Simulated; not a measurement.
ThSeO

Input

```
crystal:
  lattice:
    - [4.1196801088, 0.0, 0.0]
    - [0.0, 4.1196801088, 0.0]
    - [0.0, 0.0, 6.701483633]
  atoms:
    - { symbol: Th, position: [0.5, 0.0, 0.1882538166] }
    - { symbol: Th, position: [0.0, 0.5, 0.8117461834] }
    - { symbol: O, position: [0.0, 0.0, 0.0] }
    - { symbol: O, position: [0.5, 0.5, 0.0] }
    - { symbol: Se, position: [0.5, 0.0, 0.6357581257] }
    - { symbol: Se, position: [0.0, 0.5, 0.3642418743] }
basis:
  ecutwfc: 420
kpoints:
  mp_grid: { grid: [10, 10, 6] }
hamiltonian:
  xc: pbesol
scf:
  occupations: { method: gaussian, width: 0.05 }
output:
  forces: true
  stress: true
  eigenvalues: true
  write_density: true
  write_potential: true
  elf: true
  volumetric_format: npy
```

Command:

```sh
dft run input.yaml --threads 4 --pin off --max-ram 10240MiB --backend cpu --events-out ev --progress --plain --runs-dir out
```

Below, planes, directions and counts refer to the conventional cell (a = 4.12 Å, b = 4.12 Å, c = 6.70 Å, α = 90.00°, β = 90.00°, γ = 90.00°).

Space group P4/nmm; a generated structure, not necessarily the stable one; built by placing these elements on a known structure type; computed pressure about −3 GPa in this cell.

Theory: DFT PBEsol, scalar-relativistic, plane waves, PAW.

Core electrons are frozen (PAW), and the valence fields are smoothed inside the atomic spheres.

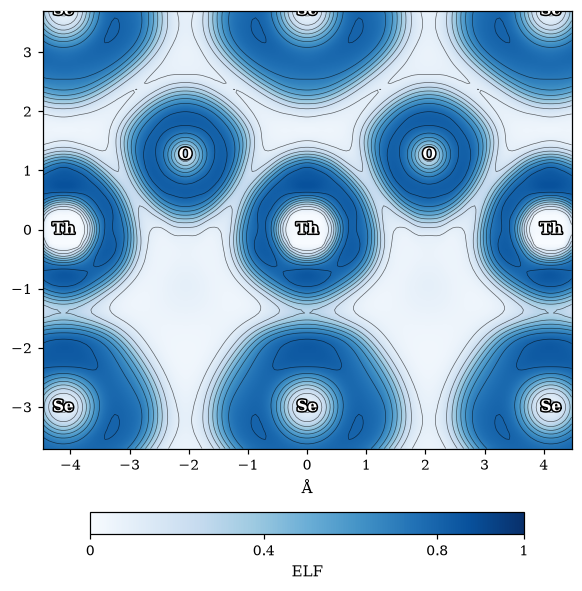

Figure 1. ELF on the (100) plane of the conventional cell.

Q: Describe what can be read from this map.

A: Atoms in the plane: Th, O and Se.
Th–O (2.42 Å): the ELF is about 0.30 at the midpoint: no shared electron pair shows on this line.
Th–Se (3.00 Å): the ELF is about 0.35 at the midpoint (no localised pair shows between them).
The features right at Th lie inside the PAW spheres, where the map follows smoothed inner orbitals and isn't to be read closely.

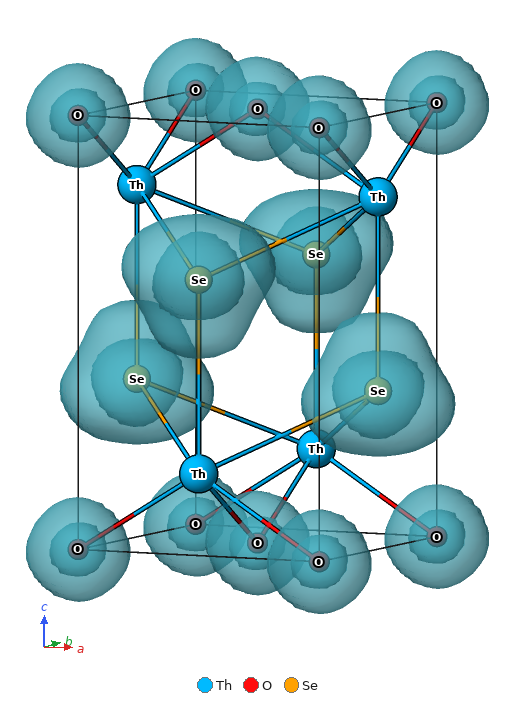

Figure 2. Isosurface of the electron localisation function at 0.75 (cyan), seen at an oblique angle. Only the valence region is drawn (cores and ρ < 0.01 e/Å³ removed). Sticks mark near contacts.

Q: Identify the bonds, lone pairs and shells in this picture.

A: The ELF exceeds this value in two regions wrapped around O (the valence shell of each) and two regions wrapped around Se (the valence shell of each), counted in one cell of 6 atoms. Any copies at cell faces, edges or corners count once.

Q: Metal or insulator at this level of theory?

A: It is gapped, with a Kohn–Sham gap of 0.75 eV on the k-point mesh, an upper bound to the gap of this method.

The PBEsol single point behind this (6 atoms in its input) took 12 s of wall time on 4 threads of Arm Neoverse V1, with a peak memory of 0.65 GiB. The host was shared, so the time is rough. The program was a development build.
